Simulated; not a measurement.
## Quasiparticle gap of MoSi2N4/MoSi2N4 (MoSi2N4 type bilayer)

How far does one-shot GW move the PBE gap of MoSi2N4/MoSi2N4 (MoSi2N4 type bilayer)?

Program: an electronic-structure code. Level of theory: PBE, then G0W0 on it, plane waves, PAW. Results are calculated unless marked as measured.

## 1. Set-up

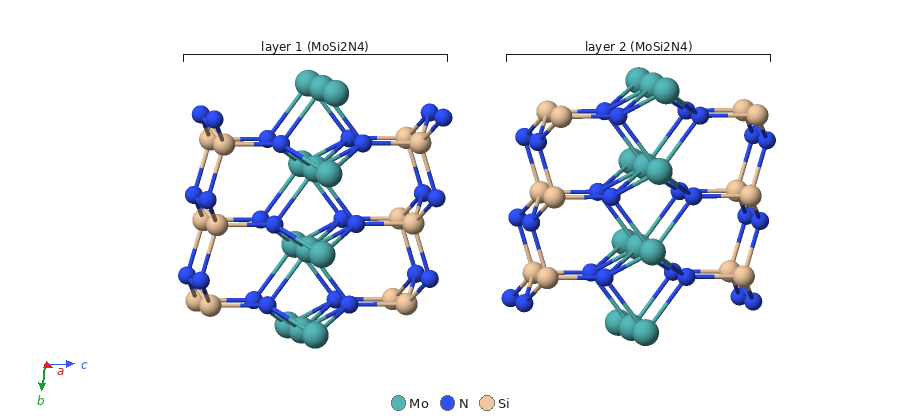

The cell as given, from the side, with the c axis across the page (molybdenum teal, nitrogen blue, silicon light orange). 2×3×1 cells are drawn. Bonds to atoms that aren't drawn are left out. Some periodic images of atoms are drawn too.

The cell holds 14 atoms: 2 Mo, 8 N and 4 Si. Cell: a = 2.910 Å, b = 2.910 Å, c = 61.400 Å, α = 90.0°, β = 90.0°, γ = 120.0°. Regions: layer 1 (MoSi2N4), 7 atoms (1 Mo, 4 N and 2 Si); layer 2 (MoSi2N4), 7 atoms (1 Mo, 4 N and 2 Si). Vacuum lies along c.

Structure file:

```xyz
14
Lattice="2.9100 0.0000 0.0000 -1.4550 2.5201 0.0000 0.0000 0.0000 61.4000" Properties=species:S:1:pos:R:3
Mo    0.0000    0.0000   25.6500
N     0.0000    1.6801   26.9000
N     0.0000    1.6801   24.4000
Si    0.0000    1.6801   28.6500
Si    0.0000    1.6801   22.6500
N     1.4550    0.8400   29.1500
N     1.4550    0.8400   22.1500
Mo    0.0000    0.0000   35.7500
N     1.4550    0.8400   37.0000
N     1.4550    0.8400   34.5000
Si    1.4550    0.8400   38.7500
Si    1.4550    0.8400   32.7500
N     0.0000    1.6801   39.2500
N     0.0000    1.6801   32.2500
```

The start is a generated structure, not a measured one. At the settings of the band run the largest force is still 0.13 eV/Å. The Coulomb interaction is cut off across the vacuum.

## 2. Relaxation

The structure is relaxed first.

This step: DFT, PBE-D3(BJ), plane waves, PAW; PAW set soft_1.

File input.yaml:

```yaml
crystal:
  lattice:
    - [2.91, 0.0, 0.0]
    - [-1.455, 2.520133925, 0.0]
    - [0.0, 0.0, 61.4]
  atoms:
    - { symbol: Mo, position: [0.0, 0.0, 0.417752443] }
    - { symbol: "N", position: [0.3333333333, 0.6666666667, 0.4381107492] }
    - { symbol: "N", position: [0.3333333333, 0.6666666667, 0.3973941368] }
    - { symbol: Si, position: [0.3333333333, 0.6666666667, 0.4666123779] }
    - { symbol: Si, position: [0.3333333333, 0.6666666667, 0.3688925081] }
    - { symbol: "N", position: [0.6666666667, 0.3333333333, 0.4747557003] }
    - { symbol: "N", position: [0.6666666667, 0.3333333333, 0.3607491857] }
    - { symbol: Mo, position: [0.0, 0.0, 0.582247557] }
    - { symbol: "N", position: [0.6666666667, 0.3333333333, 0.6026058632] }
    - { symbol: "N", position: [0.6666666667, 0.3333333333, 0.5618892508] }
    - { symbol: Si, position: [0.6666666667, 0.3333333333, 0.6311074919] }
    - { symbol: Si, position: [0.6666666667, 0.3333333333, 0.5333876221] }
    - { symbol: "N", position: [0.3333333333, 0.6666666667, 0.6392508143] }
    - { symbol: "N", position: [0.3333333333, 0.6666666667, 0.5252442997] }
  periodic: [true, true, false]
kpoints:
  mp_grid: { grid: [9, 9, 1] }
hamiltonian:
  xc: pbe
  dispersion: d3bj
  pseudopotentials: { kind: paw, paw: { folder: soft_1 } }
scf:
  occupations: { method: fermi_dirac, width: 0.02 }
relax:
  f_tol: 0.01
  max_steps: 100
  cell: {}
```

Run with:

```sh
$ dft run input.yaml --threads 8 --pin off --max-ram 17510MiB --backend cpu --events-out ev --progress --plain --runs-dir out
```

Numbers of over 12 decimals in the logs are rounded to 6 here.

What it wrote:

```text
Engine: dft, aarch64-unknown-linux-gnu
Pseudopotentials: kind: paw
Pseudopotential: Mo, paw, valence charge 14, recommended cutoff 420 eV (normal), soft_1/Mo.paw
Pseudopotential: N, paw, valence charge 5, recommended cutoff 420 eV (normal), soft_1/N.paw
Pseudopotential: Si, paw, valence charge 4, recommended cutoff 420 eV (normal), soft_1/Si.paw
Functional definition: PBE
  parameter kappa = 0.804
  parameter beta = 0.066725
  exchange = pbe_x(kappa = kappa, mu = beta*pi^2/3)
  correlation = pbe_c(beta = beta)
Crystal: 14 atoms, lattice volume = 450.282 Å³
Basis set: ecut = 420 eV, 8761 PW (Γ), exchange–correlation on 40×40×864 points (8 copies of the dense FFT grid, shifted against one another)
Bands: 56, of which v1, the nominal top of the filled ones, is band 42 counted from 1 (41 counted from 0)
Symmetry: 12 space group operations
Space group: P-3m1 (ITA 164), of the structure as read, at distance tolerance 7.7e-5 Å
k-points: 12 of 81
Non-local potential: Mo, projectors of the file, l = 0: 3, l = 1: 2, l = 2: 2, l = 3: 1
Non-local potential: N, projectors of the file, l = 0: 2, l = 1: 2, l = 2: 1
Non-local potential: Si, projectors of the file, l = 0: 2, l = 1: 2, l = 2: 1
PAW form: soft (Blöchl's): semilocal exchange-correlation on the pseudo side does not see the compensation charge
PAW one-centre angular grid: Mo, 590 points (default); XC on 64 Gauss nodes
PAW one-centre angular grid: N, 110 points (default); XC on 64 Gauss nodes
PAW one-centre angular grid: Si, 110 points (default); XC on 64 Gauss nodes
Initial density: superposition of atomic densities (neutral atoms: chi_scale 0, normalization atom)
Initial wavefunctions: pseudopotential atomic-orbital guess
Functional: x = pbe(κ = 0.804, μ = 0.219515), c = pbe(β = 0.066725)
SCF iter   1: F=—  HF=-15563.551704 eV  |F-HF|=—  |Δ(HF+E_count)|=         —  Δρ=1.17e-1  dr2=7.34e1  ethr=3.10e-3  ⟨swp⟩=13.4  Hψ=5167  notcnv=0  defer=19
preconditioner: auto → Resta (q_TF=auto, 2.062 Å⁻¹)  ε∞=2.1  [insulator: Δε(μ)=1.909 eV  Ē_g=13.588 eV  σ=0.020 eV  W_gap=1.00  n_scr=40 (ndim 8)  ℏωp=14.4 eV  f_vac=0.661  D(μ)=0.00/eV (n_scr^D=0)  ε∞_Penn≈2.1  vacuum switching on, ρ_ref=1.3e-2 e/Å³]
SCF iter   2: F=—  HF=-15549.177635 eV  |F-HF|=—  |Δ(HF+E_count)|=    1.44e1  Δρ=7.21e-2  dr2=3.61e1  ethr=3.10e-3  ⟨swp⟩=6.6  Hψ=2641  notcnv=0  defer=80
SCF iter   3: F=—  HF=-15544.706095 eV  |F-HF|=—  |Δ(HF+E_count)|=    4.47e0  Δρ=2.58e-2  dr2=3.48e0  ethr=3.10e-3  ⟨swp⟩=5.1  Hψ=1878  notcnv=0  defer=83
SCF iter   4: F=—  HF=-15544.119316 eV  |F-HF|=—  |Δ(HF+E_count)|=   5.87e-1  Δρ=1.15e-2  dr2=3.51e-1  ethr=3.10e-3  ⟨swp⟩=3.0  Hψ=1105  notcnv=0  defer=88
SCF iter   5: F=—  HF=-15544.155257 eV  |F-HF|=—  |Δ(HF+E_count)|=   3.59e-2  Δρ=4.79e-3  dr2=1.46e-1  ethr=4.18e-4  ⟨swp⟩=3.3  Hψ=1431  notcnv=0  defer=88
SCF iter   6: F=—  HF=-15544.133011 eV  |F-HF|=—  |Δ(HF+E_count)|=   2.22e-2  Δρ=1.98e-3  dr2=2.94e-2  ethr=1.74e-4  ⟨swp⟩=3.0  Hψ=1193  notcnv=0  defer=88
SCF iter   7: F=—  HF=-15544.133908 eV  |F-HF|=—  |Δ(HF+E_count)|=   8.97e-4  Δρ=1.03e-3  dr2=2.52e-2  ethr=3.50e-5  ⟨swp⟩=4.5  Hψ=1567  notcnv=0  defer=88
SCF iter   8: F=—  HF=-15544.131182 eV  |F-HF|=—  |Δ(HF+E_count)|=   2.73e-3  Δρ=2.91e-4  dr2=1.13e-3  ethr=3.01e-5  ⟨swp⟩=3.3  Hψ=1013  notcnv=0  defer=88
SCF iter   9: F=—  HF=-15544.131262 eV  |F-HF|=—  |Δ(HF+E_count)|=   7.98e-5  Δρ=1.01e-4  dr2=1.13e-4  ethr=1.35e-6  ⟨swp⟩=3.1  Hψ=1317  notcnv=0  defer=88
SCF iter  10: F=—  HF=-15544.131250 eV  |F-HF|=—  |Δ(HF+E_count)|=   1.16e-5  Δρ=5.09e-5  dr2=1.55e-5  ethr=1.35e-7  ⟨swp⟩=3.3  Hψ=1284  notcnv=0  defer=88
SCF iter  11: F=—  HF=-15544.131334 eV  |F-HF|=—  |Δ(HF+E_count)|=   8.36e-5  Δρ=2.20e-5  dr2=2.65e-6  ethr=1.85e-8  ⟨swp⟩=3.5  Hψ=1427  notcnv=0  defer=88
SCF iter  12: F=—  HF=-15544.131333 eV  |F-HF|=—  |Δ(HF+E_count)|=   3.42e-7  Δρ=6.55e-6  dr2=2.02e-7  ethr=3.16e-9  ⟨swp⟩=3.4  Hψ=1326  notcnv=0  defer=88
SCF iter  13: F=-15544.131333 eV  HF=-15544.131333 eV  |F-HF|=1.43e-8  |Δ(HF+E_count)|=   2.30e-9  Δρ=2.15e-6  dr2=1.99e-8  ethr=1.19e-10  ⟨swp⟩=7.2  Hψ=3222  notcnv=0
SCF 1 converged in 13 iterations: F = -15544.131333 eV  dr2 = 1.99e-8
  greatest PAW one-centre occupation: 0.999 electrons in one spin orbital (limit 2), on the Mo atom at site 7 (counted from 0), in its partial waves of l = 0
relax step   1: F+E_penalty+E_count = -15544.13133336 eV  Δ(F+E_penalty+E_count) = +0.000e0 eV  max|allowed force component| = 3.072e-1 eV/Å  Δτ_max = 0.0000 Å  P = -8.436 N/m  Ω = 450.282 Å³  fix = [c, alpha, beta]  reactions: c +0.000 N/m  (13 SCF iters, dr2 threshold 1.00e-7 eV, accepted)
[... from here on, the SCF cycles and remarks between the steps are left out ...]
relax step   2: F+E_penalty+E_count = -15544.17805956 eV  Δ(F+E_penalty+E_count) = -4.673e-2 eV  max|allowed force component| = 1.501e-1 eV/Å  Δτ_max = 0.1520 Å  P = -1.769 N/m  Ω = 446.355 Å³  energy of the carried Pulay correction = +2.076e-3 eV  fix = [c, alpha, beta]  reactions: c -0.000 N/m  (9 SCF iters, dr2 threshold 1.40e-6 eV, accepted)
relax step   3: F+E_penalty+E_count = -15544.18230598 eV  Δ(F+E_penalty+E_count) = -4.246e-3 eV  max|allowed force component| = 5.099e-2 eV/Å  Δτ_max = 0.0235 Å  P = -0.090 N/m  Ω = 445.515 Å³  energy of the carried Pulay correction = +2.523e-3 eV  fix = [c, alpha, beta]  reactions: c -0.000 N/m  (7 SCF iters, dr2 threshold 1.40e-6 eV, accepted)
relax step   4: F+E_penalty+E_count = -15544.18255128 eV  Δ(F+E_penalty+E_count) = -2.453e-4 eV  max|allowed force component| = 1.167e-2 eV/Å  Δτ_max = 0.0019 Å  P = +0.057 N/m  Ω = 445.472 Å³  energy of the carried Pulay correction = +2.545e-3 eV  fix = [c, alpha, beta]  reactions: c +0.000 N/m  (6 SCF iters, dr2 threshold 1.62e-7 eV, accepted)
relax step   5: F+E_penalty+E_count = -15544.18253080 eV  Δ(F+E_penalty+E_count) = +2.048e-5 eV  max|allowed force component| = 3.049e-3 eV/Å  Δτ_max = 0.0040 Å  P = +0.006 N/m  Ω = 445.540 Å³  energy of the carried Pulay correction = +2.509e-3 eV  fix = [c, alpha, beta]  reactions: c +0.000 N/m  (8 SCF iters, dr2 threshold 8.51e-9 eV, accepted)
relax step   6: F+E_penalty+E_count = -15544.18027313 eV  Δ(F+E_penalty+E_count) = +2.258e-3 eV  max|allowed force component| = 3.025e-3 eV/Å  Δτ_max = 0.0000 Å  P = -0.066 N/m  Ω = 445.540 Å³  fix = [c, alpha, beta]  reactions: c -0.000 N/m  stress off target by 6.58e-2 N/m on what of the cell is left free  SCF on the basis re-selected at this cell (its energy is not comparable with the rows above)  (8 SCF iters)
relax step   7: F+E_penalty+E_count = -15544.18029941 eV  Δ(F+E_penalty+E_count) = -2.628e-5 eV  max|allowed force component| = 4.929e-4 eV/Å  Δτ_max = 0.0011 Å  P = +0.003 N/m  Ω = 445.495 Å³  energy of the carried Pulay correction = +2.385e-5 eV  fix = [c, alpha, beta]  reactions: c +0.000 N/m  (7 SCF iters, dr2 threshold 1.47e-9 eV, accepted)
relax step   8: F+E_penalty+E_count = -15544.18029179 eV  Δ(F+E_penalty+E_count) = +7.621e-6 eV  max|allowed force component| = 4.985e-4 eV/Å  Δτ_max = 0.0000 Å  P = +0.002 N/m  Ω = 445.495 Å³  fix = [c, alpha, beta]  reactions: c +0.000 N/m  stress off target by 2.38e-3 N/m on what of the cell is left free  SCF on the basis re-selected at this cell (its energy is not comparable with the rows above)  (7 SCF iters)
basis re-selected at this cell: Δ(F+E_penalty+E_count) = +7.621e-6 eV, ΔP = -0.000 N/m vs the last step (what re-selecting the basis moved, of the pressure what is left beyond the Pulay correction that the steps carried, after the strain that the cell walked since its last selection, with what the two solves' SCF thresholds leave and, on support functions, any second-order correction that the steps lacked; it is no m [...]
SCF converged after 7 iterations
Free energy (F): -15544.180292 eV
Harris-Foulkes:  -15544.180292 eV  (|F-HF|=4.62e-10)
Internal energy: -15544.180292 eV  (E = F + TS)
E sigma→0 (E₀):  -15544.180292 eV
Fermi energy:    -4.466704 eV
--- Per-component energies (eV) ---
  E_band       = -1630.052234
  E_kinetic    = 2075.581238
  E_local      = -809201.607765  (includes V_loc(G=0)·N_el)
  E_nonlocal   = 656.466840
  E_hartree    = 403287.117619
  E_xc         = -1064.208503
  E_vxc        = -1247.228016  (∫ρ·V_xc dr)
  E_paw        = -9494.537583  (= ΣΔE_a)
  E_vpaw       = -487.508136  (= ΣTr[D̂ρ^β])
  E_aug_tail   = 0.007249  (compensation charges beyond the density's cutoff)
  E_ewald      = 398201.004711
  E_disp       = -4.004096  (pairwise vdW)
  E_smearing   = -0.000000  (= −TS)
  E_closure    = 0.000000  (closes the sum)
  Σ components = -15544.180292   (vs F -15544.180292, Δ=0.00e0)
--- Forces (eV/Å), atoms counted from 1 ---
  atom   1  Mo     0.00000000    -0.00000000    -0.00049852
  atom   2  N     -0.00000000    -0.00000000    -0.00021416
  atom   3  N      0.00000000    -0.00000000     0.00032915
  atom   4  Si     0.00000000    -0.00000000     0.00002900
  atom   5  Si     0.00000000    -0.00000000     0.00037288
  atom   6  N     -0.00000000     0.00000000    -0.00010509
  atom   7  N      0.00000000     0.00000000     0.00000283
  atom   8  Mo     0.00000000     0.00000000     0.00049852
  atom   9  N     -0.00000000     0.00000000    -0.00032915
  atom  10  N      0.00000000     0.00000000     0.00021416
  atom  11  Si     0.00000000     0.00000000    -0.00037288
  atom  12  Si    -0.00000000     0.00000000    -0.00002900
  atom  13  N      0.00000000    -0.00000000    -0.00000283
  atom  14  N     -0.00000000    -0.00000000     0.00010509
  max |Σ_I F_I| component: 5.55e-17 eV/Å
--- 2D stress c σ (N/m, compression-positive) ---
        0.002381       0.000000      -0.000000
        0.000000       0.002381      -0.000000
       -0.000000      -0.000000       0.000000
  P = ½ c Tr σ = 0.0024 N/m
--- Relaxed structure (6 steps of the walk, 6 accepted, 2 SCFs on fresh bases) ---
  F+E_penalty+E_count = -15544.18029179 eV   max|allowed force component| = 4.985e-4 eV/Å   (the final SCF, on the basis selected at the relaxed cell)
  cell:  # Å, volume = 445.4953 Å³
    - [2.894490, 0.0, 0]
    - [-1.447245, 2.506702, 0]
    - [0, 0, 61.4]
  atoms:
    - { symbol: Mo, position: [0, 0, 0.420392] }
    - { symbol: N, position: [0.333333, 0.666667, 0.440626] }
    - { symbol: N, position: [0.333333, 0.666667, 0.400149] }
    - { symbol: Si, position: [0.333333, 0.666667, 0.468947] }
    - { symbol: Si, position: [0.333333, 0.666667, 0.371810] }
    - { symbol: N, position: [0.666667, 0.333333, 0.477134] }
    - { symbol: N, position: [0.666667, 0.333333, 0.363497] }
    - { symbol: Mo, position: [0, 0, 0.579608] }
    - { symbol: N, position: [0.666667, 0.333333, 0.599851] }
    - { symbol: N, position: [0.666667, 0.333333, 0.559374] }
    - { symbol: Si, position: [0.666667, 0.333333, 0.628190] }
    - { symbol: Si, position: [0.666667, 0.333333, 0.531053] }
    - { symbol: N, position: [0.333333, 0.666667, 0.636503] }
    - { symbol: N, position: [0.333333, 0.666667, 0.522866] }
```

It took 20 s on 8 threads of Arm Neoverse V2, shared host; peak memory 1.5 GiB; 2.5 min of CPU time.

Relaxation path:

| step | energy less that of the first step (eV) | largest force component (eV/Å) | volume (Å³) |
| --- | --- | --- | --- |
| 1 | 0.0000 | 0.3072 | 450.28 |
| 2 | -0.0467 | 0.1501 | 446.35 |
| 3 | -0.0510 | 0.0510 | 445.52 |
| 4 | -0.0512 | 0.0117 | 445.47 |
| 5 | -0.0512 | 0.0030 | 445.54 |
| 6* | -0.0489 | 0.0030 | 445.54 |
| 7 | -0.0490 | 0.0005 | 445.50 |
| 8* | -0.0490 | 0.0005 | 445.50 |

Relaxation steps marked * repeat the geometry before them on a plane-wave basis chosen anew for their cell, so energy and pressure can jump there.

Forces are held to the 12 operations that the run works with; a distortion that breaks them can't arise in this run.

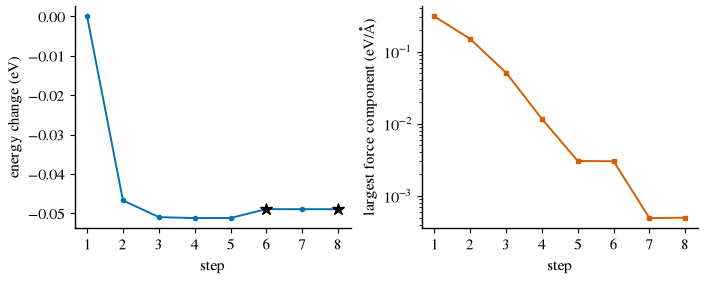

Energy and largest force along the relaxation. Stars mark steps on a basis chosen anew.

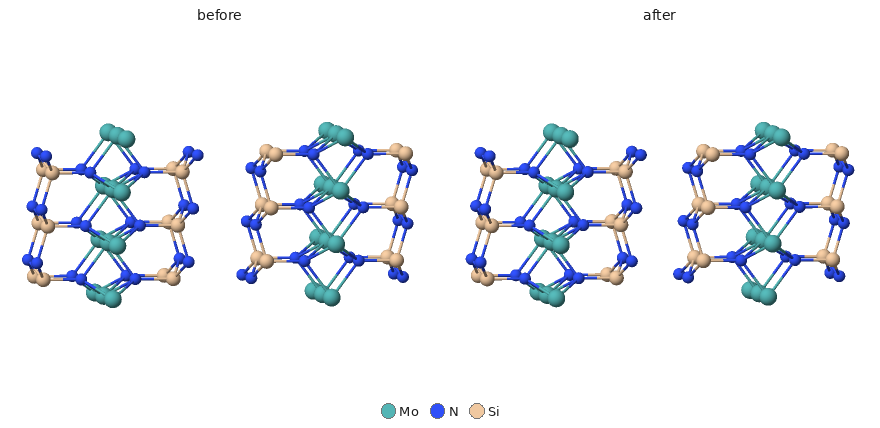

Before and after, at one scale. Bonds to atoms that aren't drawn are left out.

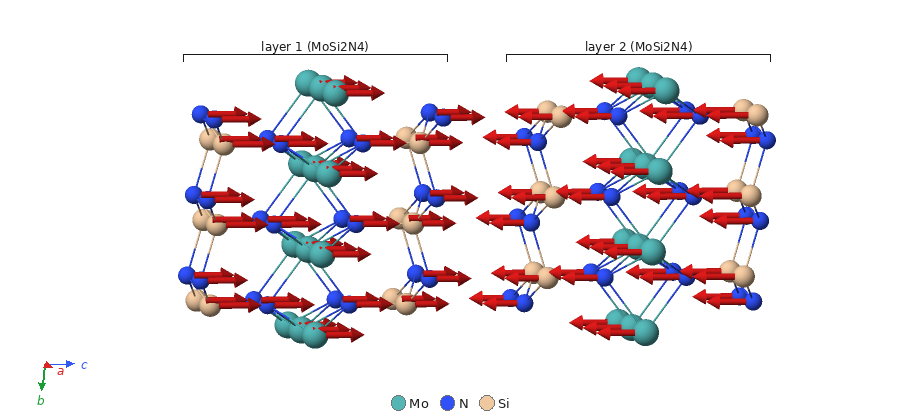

Displacements in the relaxation, exaggerated, measured against the changing cell; the longest in the cell stands for 0.18 Å. Bonds to atoms that aren't drawn are left out. 2×3×1 cells are drawn. Some periodic images of atoms are drawn too.

| cell as run | before | after | change |
| --- | --- | --- | --- |
| a (Å) | 2.910 | 2.894 | -0.5 % |
| b (Å) | 2.910 | 2.894 | -0.5 % |

The atoms that moved most (Å, along periodic axes as changes of fractional coordinates times the final cell, across vacuum about the mean position):

| atom | dx | dy | dz | length |
| --- | --- | --- | --- | --- |
| Si11 | 0.000 | 0.000 | -0.179 | 0.179 |
| Si5 | 0.000 | 0.000 | 0.179 | 0.179 |
| N9 | 0.000 | 0.000 | -0.169 | 0.169 |
| N3 | 0.000 | 0.000 | 0.169 | 0.169 |
| N13 | 0.000 | 0.000 | -0.169 | 0.169 |
| N7 | 0.000 | 0.000 | 0.169 | 0.169 |
| Mo8 | 0.000 | 0.000 | -0.162 | 0.162 |
| Mo1 | 0.000 | 0.000 | 0.162 | 0.162 |

The relaxed structure:

```xyz
14
Lattice="2.8945 0.0000 0.0000 -1.4472 2.5067 0.0000 0.0000 0.0000 61.4000" Properties=species:S:1:pos:R:3
Mo    0.0000    0.0000   25.8121
N     0.0000    1.6711   27.0544
N     0.0000    1.6711   24.5691
Si    0.0000    1.6711   28.7934
Si    0.0000    1.6711   22.8291
N     1.4472    0.8356   29.2960
N     1.4472    0.8356   22.3187
Mo    0.0000    0.0000   35.5879
N     1.4472    0.8356   36.8309
N     1.4472    0.8356   34.3456
Si    1.4472    0.8356   38.5709
Si    1.4472    0.8356   32.6066
N     0.0000    1.6711   39.0813
N     0.0000    1.6711   32.1040
```

[end of part 1 of 3]

[Paths, hosts, dates, memory and timing lines, banners, echoed tables and standing remarks are left out of the program output.]

[Logs are printed without paths, hosts, clocks, repeated set-up lines and the standing remarks that a program may print on its own settings, such as how far it seeks lower states.]

[Runs of the session that timed out or met a known fault of the program may be left out.]

[Cells called generated may have been cut or substituted from an entry of the Crystallography Open Database or the Materials Project.]

[Hosts, paths, dates, database ids (printed as entryN), source tags and the programs' standing remarks are cut or masked in the printed files.]
